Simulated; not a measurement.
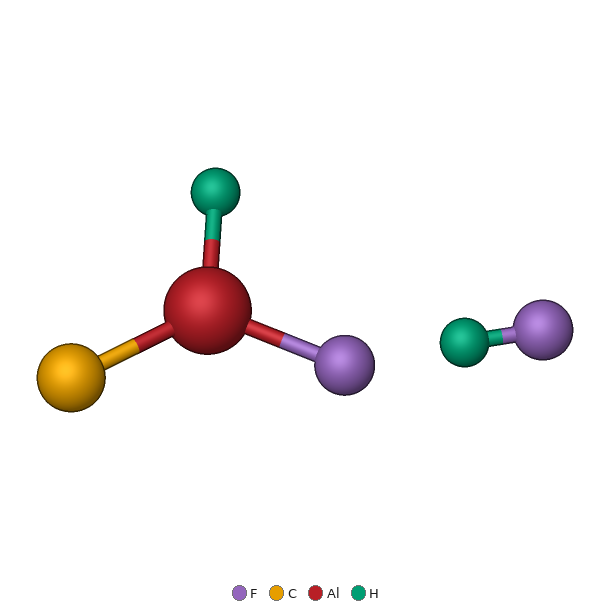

Rendered structure (ball-and-stick style). Every bond is drawn as one stick, whatever its order.

Charge −1, singlet. The geometry was computed by an optimisation with PBE-D4/def2-SVPD. No frequency run is at hand to confirm it as a minimum.

Identify the structure.

It has 6 atoms: 1 carbon, 2 hydrogen, 1 aluminium and 2 fluorine (CH2AlF2(-)). Judged by distances it falls into 2 fragments: HF, CHAlF. The point group is Cs. All atoms lie on one plane. Coordination: 1 Al trigonal planar.

Cost: the calculation behind this (6 atoms in its input) took 38 s on 2 threads of Arm Neoverse V1. The host was shared, and the program was a development build.
